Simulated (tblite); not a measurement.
Geometry relaxation, with input and output: C₂₁H₁₆Si (part 1 of 4)

The run: geometry relaxation of C₂₁H₁₆Si, SMILES c1ccc2cc3c(ccc4ccccc43)cccc-2c[siH]c1. Method and program: GFN2-xTB geometry optimisation, gas phase (tblite 0.8.0).

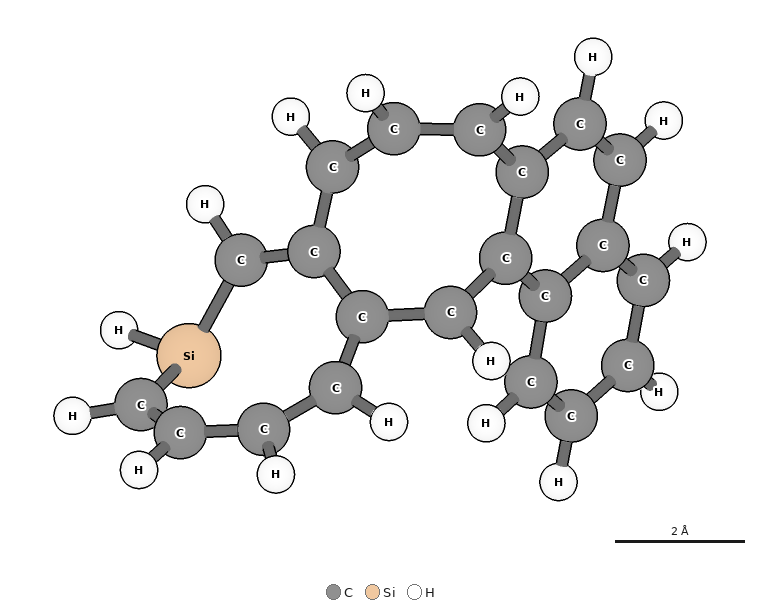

Figure 1. The input geometry (ball-and-stick view, seen at a tilt). Bond lengths as drawn: C–C 1.33 to 1.49 Å, C–H 1.08 to 1.11 Å, C–Si 1.81 Å and H–Si 1.49 Å.

Input file
```
{"job": {"kind": "relax", "xc": "GFN2-xTB", "basis": "xTB"}, "charge": 0, "multiplicity": 1}
C      3.841900     2.646000     0.818900
C      2.717400     2.493400     1.531400
C      1.618300     1.730500     1.535800
C      1.137600     0.565100     1.022600
C     -0.178700     0.371600     1.355800
C     -1.164600    -0.585300     0.766500
C     -1.179200    -1.925600     1.181800
C     -0.158300    -2.465500     2.085600
C      1.148600    -2.355600     1.820400
C      1.732200    -1.718600     0.653100
C      1.806200    -0.396100     0.321500
C      2.663000    -0.192100    -0.696200
Si     3.100100     1.328700    -1.581000
C      4.153300     2.220000    -0.406400
C     -2.177600    -2.785400     0.721900
C     -3.143000    -2.334700    -0.166700
C     -3.131600    -1.008400    -0.624900
C     -4.109800    -0.577000    -1.537800
C     -4.122600     0.741700    -1.999400
C     -3.153700     1.635600    -1.560200
C     -2.182200     1.218500    -0.655100
C     -2.139300    -0.110600    -0.160900
H      4.589300     3.313000     1.274800
H      2.699500     3.209500     2.364700
H      0.916500     2.206700     2.244400
H     -0.726100     1.083900     1.979000
H     -0.505600    -3.006000     2.959200
H      1.858900    -2.827500     2.492300
H      2.309700    -2.455200     0.084900
H      3.190100    -1.018700    -1.160600
H      3.902600     0.992500    -2.794000
H      5.118700     2.486600    -0.813500
H     -2.195900    -3.830300     1.037400
H     -3.896600    -3.034500    -0.519400
H     -4.871600    -1.258800    -1.898000
H     -4.883300     1.062500    -2.710300
H     -3.157400     2.659800    -1.928300
H     -1.432800     1.944700    -0.346900
```

The first line tells a small driver script what to run in tblite; the rest is the geometry in Å.

Hardware: 2 CPU threads, shared host.

Command:
```bash
OMP_NUM_THREADS=2 python <driver script> task.json out
```

The program's output
```
step      E/eV     max force
  0   -1486.00811    4.429
  1   -1486.69952    2.190
  2   -1486.88077    1.088
  3   -1487.01727    0.734
  4   -1487.12937    0.824
  5   -1487.21756    0.756
  6   -1487.29662    0.667
  7   -1487.36604    0.632
  8   -1487.43323    0.614
  9   -1487.49284    0.554
 10   -1487.54263    0.391
 11   -1487.57760    0.389
 12   -1487.60466    0.477
 13   -1487.62980    0.428
 14   -1487.65085    0.287
 15   -1487.66845    0.225
 16   -1487.68365    0.219
 17   -1487.69825    0.267
 18   -1487.71329    0.232
 19   -1487.72708    0.231
 20   -1487.73908    0.235
 21   -1487.75114    0.237
 22   -1487.76355    0.202
 23   -1487.77473    0.181
 24   -1487.78282    0.162
 25   -1487.78791    0.180
 26   -1487.79148    0.151
 27   -1487.79473    0.114
 28   -1487.79780    0.121
 29   -1487.80069    0.133
 30   -1487.80358    0.113
 31   -1487.80671    0.095
 32   -1487.80991    0.125
 33   -1487.81301    0.116
 34   -1487.81624    0.113
 35   -1487.81974    0.122
 36   -1487.82327    0.122
 37   -1487.82655    0.098
 38   -1487.82962    0.091
 39   -1487.83275    0.091
 40   -1487.83580    0.127
 41   -1487.83846    0.113
 42   -1487.84074    0.085
 43   -1487.84298    0.093
 44   -1487.84537    0.104
 45   -1487.84786    0.106
 46   -1487.85034    0.097
 47   -1487.85290    0.105
 48   -1487.85578    0.109
 49   -1487.85917    0.135
 50   -1487.86304    0.137
 51   -1487.86725    0.110
 52   -1487.87153    0.111
 53   -1487.87544    0.107
 54   -1487.87891    0.106
 55   -1487.88229    0.109
 56   -1487.88608    0.116
 57   -1487.89022    0.148
 58   -1487.89439    0.132
 59   -1487.89756    0.095
 60   -1487.89990    0.078
 61   -1487.90155    0.068
 62   -1487.90328    0.062
 63   -1487.90483    0.070
 64   -1487.90647    0.078
 65   -1487.90798    0.068
 66   -1487.90948    0.069
 67   -1487.91101    0.093
 68   -1487.91254    0.094
 69   -1487.91391    0.088
 70   -1487.91512    0.059
 71   -1487.91627    0.069
 72   -1487.91751    0.079
 73   -1487.91873    0.065
 74   -1487.91988    0.061
 75   -1487.92088    0.059
 76   -1487.92206    0.062
 77   -1487.92352    0.072
 78   -1487.92504    0.072
 79   -1487.92647    0.082
 80   -1487.92789    0.077
 81   -1487.92934    0.067
 82   -1487.93069    0.061
 83   -1487.93181    0.061
 84   -1487.93284    0.069
 85   -1487.93401    0.078
 86   -1487.93543    0.069
 87   -1487.93658    0.052
 88   -1487.93733    0.050
 89   -1487.93795    0.040
 90   -1487.93865    0.044
 91   -1487.93938    0.039
 92   -1487.94006    0.037
 93   -1487.94070    0.039
 94   -1487.94134    0.040
 95   -1487.94201    0.039
 96   -1487.94272    0.048
 97   -1487.94355    0.050
 98   -1487.94452    0.051
 99   -1487.94551    0.063
100   -1487.94638    0.063
101   -1487.94709    0.053
102   -1487.94774    0.055
103   -1487.94848    0.053
104   -1487.94947    0.079
105   -1487.95062    0.084
106   -1487.95218    0.090
107   -1487.95430    0.100
108   -1487.95713    0.097
109   -1487.96063    0.118
110   -1487.96429    0.131
111   -1487.96692    0.221
112   -1487.96956    0.266
113   -1487.97510    0.124
114   -1487.97886    0.078
115   -1487.98501    0.123
116   -1487.98891    0.143
117   -1487.99515    0.144
118   -1488.00148    0.173
119   -1488.00474    0.274
120   -1488.01153    0.169
121   -1488.01805    0.133
122   -1488.02585    0.150
123   -1488.03365    0.235
124   -1488.04221    0.168
125   -1488.05062    0.237
126   -1488.05382    0.252
127   -1488.06109    0.273
128   -1488.06955    0.189
129   -1488.07944    0.179
130   -1488.09126    0.207
131   -1488.10518    0.195
132   -1488.12734    0.224
133   -1488.14729    0.307
134   -1488.15503    0.504
135   -1488.13126    0.948
136   -1488.18598    0.473
137   -1488.19466    0.459
138   -1488.20775    0.363
139   -1488.22407    0.208
140   -1488.23377    0.218
141   -1488.24539    0.188
142   -1488.25384    0.172
143   -1488.25960    0.295
144   -1488.26557    0.155
145   -1488.27259    0.149
146   -1488.27819    0.148
147   -1488.28312    0.157
148   -1488.28759    0.139
149   -1488.29193    0.127
150   -1488.29737    0.137
151   -1488.30299    0.147
152   -1488.30929    0.153
153   -1488.31568    0.158
154   -1488.32235    0.206
155   -1488.32891    0.166
156   -1488.33603    0.175
157   -1488.34233    0.139
158   -1488.34658    0.111
159   -1488.34969    0.122
160   -1488.35284    0.124
161   -1488.35563    0.113
162   -1488.35842    0.095
163   -1488.36137    0.089
164   -1488.36417    0.100
165   -1488.36689    0.101
166   -1488.36990    0.104
167   -1488.37286    0.109
168   -1488.37506    0.075
169   -1488.37678    0.077
170   -1488.37819    0.060
171   -1488.37939    0.087
172   -1488.38052    0.063
173   -1488.38161    0.065
174   -1488.38265    0.059
175   -1488.38358    0.061
176   -1488.38437    0.053
177   -1488.38504    0.044
178   -1488.38563    0.040
179   -1488.38619    0.035
180   -1488.38681    0.043
181   -1488.38749    0.046
182   -1488.38823    0.046
183   -1488.38898    0.059
184   -1488.38973    0.066
185   -1488.39057    0.060
186   -1488.39159    0.069
187   -1488.39281    0.073
188   -1488.39421    0.079
189   -1488.39572    0.070
190   -1488.39726    0.066
191   -1488.39863    0.059
192   -1488.39970    0.071
193   -1488.40050    0.070
194   -1488.40122    0.053
195   -1488.40195    0.044
196   -1488.40265    0.050
197   -1488.40334    0.054
198   -1488.40411    0.051
199   -1488.40503    0.050
200   -1488.40599    0.046
201   -1488.40676    0.046
202   -1488.40738    0.043
203   -1488.40803    0.043
204   -1488.40876    0.038
205   -1488.40940    0.039
206   -1488.40992    0.043
207   -1488.41038    0.034
208   -1488.41087    0.033
209   -1488.41132    0.027
210   -1488.41170    0.032
211   -1488.41206    0.038
212   -1488.41247    0.034
213   -1488.41292    0.037
214   -1488.41332    0.038
215   -1488.41363    0.034
216   -1488.41388    0.028
217   -1488.41409    0.020
218   -1488.41424    0.018
```

Trajectory as extended XYZ (Å, eV, eV/Å), 22 of the 24 frames kept, from step=0 to step=218
```
38
Properties=species:S:1:pos:R:3:forces:R:3 step=0 energy=-1486.00811
C     3.8419    2.6460    0.8189    3.2980   0.9860  -0.9090
C     2.7174    2.4934    1.5314   -1.3350   0.9620   2.3880
C     1.6183    1.7305    1.5358   -0.1250   2.4310   1.9540
C     1.1376    0.5651    1.0226   -4.1830   0.5710   1.3390
C    -0.1787    0.3716    1.3558   -1.2490  -0.4650  -0.6310
C    -1.1646   -0.5853    0.7665    0.7400  -0.5270   0.2550
C    -1.1792   -1.9256    1.1818    0.1340   0.7980  -0.0960
C    -0.1583   -2.4655    2.0856    0.2680   0.3390  -0.0270
C     1.1486   -2.3556    1.8204   -0.5010   0.2520   0.3490
C     1.7322   -1.7186    0.6531   -0.1720  -1.4240   0.7920
C     1.8062   -0.3961    0.3215    0.9950  -3.9520  -0.8440
C     2.6630   -0.1921   -0.6962    1.8990   1.5820  -2.8590
Si    3.1001    1.3287   -1.5810    0.4150  -1.3950  -0.3350
C     4.1533    2.2200   -0.4064    0.4950   0.6580  -1.0210
C    -2.1776   -2.7854    0.7219   -1.0350  -0.1100  -0.7490
C    -3.1430   -2.3347   -0.1667    0.6670  -0.8110   0.6890
C    -3.1316   -1.0084   -0.6249   -0.4090  -0.2430  -0.1940
C    -4.1098   -0.5770   -1.5378   -0.1640   1.3660  -0.5770
C    -4.1226    0.7417   -1.9994   -0.3240  -1.2180   0.1130
C    -3.1537    1.6356   -1.5602    0.7920  -0.1120   0.6590
C    -2.1822    1.2185   -0.6551   -0.2640   0.3040  -0.4040
C    -2.1393   -0.1106   -0.1609    0.1790   0.4230   0.1460
H     4.5893    3.3130    1.2748   -0.0940  -0.4020   0.0830
H     2.6995    3.2095    2.3647   -0.1130   0.0530  -0.2250
H     0.9165    2.2067    2.2444   -0.0470  -0.5310  -0.2400
H    -0.7261    1.0839    1.9790    0.4250   0.0490  -0.1370
H    -0.5056   -3.0060    2.9592    0.0130  -0.0310  -0.1430
H     1.8589   -2.8275    2.4923    0.0200  -0.1470  -0.0730
H     2.3097   -2.4552    0.0849    0.0220   0.4330   0.0330
H     3.1901   -1.0187   -1.1606   -0.5870  -0.3550  -0.0090
H     3.9026    0.9925   -2.7940   -0.3660   0.3380   0.0660
H     5.1187    2.4866   -0.8135    0.1140   0.1910   0.0440
H    -2.1959   -3.8303    1.0374    0.0710   0.3750  -0.0060
H    -3.8966   -3.0345   -0.5194    0.0890   0.2540   0.0210
H    -4.8716   -1.2588   -1.8980    0.1690  -0.0230   0.1400
H    -4.8833    1.0625   -2.7103    0.2030  -0.1000   0.2130
H    -3.1574    2.6598   -1.9283    0.0480  -0.2480   0.1420
H    -1.4328    1.9447   -0.3469   -0.0910  -0.2710   0.0550
38
Properties=species:S:1:pos:R:3:forces:R:3 step=1 energy=-1486.69952
C     3.8890    2.6601    0.8059   -0.3530  -0.1990   0.2660
C     2.6983    2.5071    1.5656    1.9360   0.9810  -0.2920
C     1.6165    1.7652    1.5637   -1.0200  -0.2950   0.5870
C     1.0778    0.5733    1.0417    0.4320  -0.5910  -0.6830
C    -0.1966    0.3650    1.3468   -1.9030  -0.0590   0.0190
C    -1.1540   -0.5928    0.7701   -0.0660  -0.2310  -0.2820
C    -1.1772   -1.9142    1.1804   -0.2260  -0.1330  -0.0870
C    -0.1545   -2.4606    2.0852   -0.4550   0.2160   0.1100
C     1.1414   -2.3520    1.8254    0.0150  -0.0870   0.5560
C     1.7298   -1.7389    0.6644    0.1690  -1.3050   0.2820
C     1.8204   -0.4525    0.3094   -0.0970   0.4460  -0.1510
C     2.6902   -0.1695   -0.7370   -0.0740  -0.5190  -0.1130
Si    3.1060    1.3088   -1.5858    0.7770   0.0110  -0.8090
C     4.1604    2.2294   -0.4210    0.1150   0.8240  -0.5070
C    -2.1924   -2.7870    0.7112    0.4360  -0.0270   0.3210
C    -3.1335   -2.3463   -0.1569   -0.4060   0.0530  -0.4120
C    -3.1374   -1.0119   -0.6277    0.1520   0.1470   0.1020
C    -4.1121   -0.5575   -1.5461   -0.1500  -0.4780   0.0690
C    -4.1272    0.7243   -1.9978    0.2040   0.6250  -0.0980
C    -3.1424    1.6340   -1.5508   -0.2270  -0.2510  -0.0900
C    -2.1860    1.2229   -0.6609    0.2790   0.0300   0.1490
C    -2.1368   -0.1046   -0.1588   -0.1990  -0.2660  -0.0040
H     4.5879    3.3073    1.2760    0.7620   0.2030   0.4630
H     2.6978    3.2103    2.3615   -0.0720   0.8710   0.5520
H     0.9158    2.1992    2.2410   -0.7250   0.0820   0.6680
H    -0.7200    1.0846    1.9771    0.1010   0.0830  -0.0650
H    -0.5054   -3.0064    2.9571    0.0120   0.0350  -0.1760
H     1.8591   -2.8296    2.4913   -0.0700  -0.0900  -0.0640
H     2.3100   -2.4490    0.0854    0.1820  -0.0440  -0.0150
H     3.1817   -1.0237   -1.1608   -0.2820  -0.5560  -0.4320
H     3.8973    0.9973   -2.7930   -0.2180   0.3240  -0.1560
H     5.1204    2.4893   -0.8129    0.4740   0.2390  -0.2600
H    -2.1949   -3.8249    1.0373    0.0450   0.2520   0.0150
H    -3.8953   -3.0309   -0.5191    0.0550   0.1540   0.0250
H    -4.8692   -1.2592   -1.8960    0.2140   0.0990   0.1320
H    -4.8804    1.0611   -2.7073    0.1650  -0.0960   0.1770
H    -3.1567    2.6562   -1.9263    0.0530  -0.2720   0.1500
H    -1.4341    1.9408   -0.3461   -0.0360  -0.1790   0.0560
38
Properties=species:S:1:pos:R:3:forces:R:3 step=2 energy=-1486.88077
C     3.8933    2.6601    0.8070    0.0870   0.0290   0.0630
C     2.7209    2.5231    1.5682   -0.3140  -0.2680  -0.0130
C     1.6023    1.7680    1.5771    0.6240   0.1560   0.0300
C     1.0721    0.5668    1.0361   -0.3010  -0.2720  -0.1410
C    -0.2259    0.3629    1.3453   -0.0420   0.1120  -0.2670
C    -1.1529   -0.5974    0.7670   -0.4860  -0.1650  -0.4330
C    -1.1799   -1.9138    1.1790   -0.1000  -0.2670   0.0080
C    -0.1599   -2.4567    2.0866   -0.2430   0.2010   0.0950
C     1.1402   -2.3525    1.8340   -0.1670  -0.1420   0.4410
C     1.7316   -1.7606    0.6705    0.1490   0.0780  -0.0520
C     1.8218   -0.4574    0.3050   -0.1350  -0.1650  -0.0200
C     2.6944   -0.1722   -0.7465   -0.3280  -0.5890   0.1570
Si    3.1177    1.3050   -1.5977    0.6820   0.1190  -0.3640
C     4.1633    2.2424   -0.4307   -0.0420   0.6810  -0.3890
C    -2.1893   -2.7877    0.7135    0.0370   0.1410  -0.0540
C    -3.1371   -2.3478   -0.1606    0.0510   0.1350  -0.0720
C    -3.1365   -1.0106   -0.6268   -0.0550   0.0030  -0.0290
C    -4.1146   -0.5602   -1.5467    0.0950  -0.0380   0.1080
C    -4.1254    0.7295   -1.9989    0.1380   0.0670   0.0570
C    -3.1433    1.6303   -1.5502   -0.0370  -0.0830  -0.0050
C    -2.1829    1.2241   -0.6600    0.0850  -0.2370   0.1170
C    -2.1390   -0.1070   -0.1584   -0.1180  -0.1060  -0.0400
H     4.5980    3.3089    1.2825    0.6540   0.0720   0.3020
H     2.6965    3.2223    2.3684    0.0290   0.8110   0.5070
H     0.9059    2.1988    2.2494   -0.7580   0.2120   0.7520
H    -0.7174    1.0859    1.9758   -0.1720   0.2560   0.0930
H    -0.5052   -3.0061    2.9543   -0.0610   0.0120  -0.0770
H     1.8583   -2.8312    2.4902   -0.0260  -0.1790   0.0900
H     2.3125   -2.4484    0.0853    0.3410  -0.3260  -0.1010
H     3.1763   -1.0323   -1.1667   -0.2280  -0.5600  -0.4560
H     3.8934    1.0027   -2.7950   -0.0570   0.2600  -0.4100
H     5.1271    2.4931   -0.8163    0.4890   0.2700  -0.2620
H    -2.1941   -3.8204    1.0375    0.0510   0.0920   0.0720
H    -3.8943   -3.0281   -0.5187   -0.0900   0.0190  -0.0450
H    -4.8658   -1.2579   -1.8938    0.0600  -0.0270   0.0540
H    -4.8776    1.0595   -2.7042    0.0640  -0.0150   0.0670
H    -3.1559    2.6518   -1.9239    0.0520  -0.2150   0.1270
H    -1.4348    1.9376   -0.3452    0.0700  -0.0710   0.0910
```

Run time: the GFN2-xTB geometry optimisation behind this (38 atoms in its input) took 11 s of wall time on 2 threads of Intel Xeon 6975P-C, with a peak memory of 0.18 GiB. The machine was shared with other jobs.
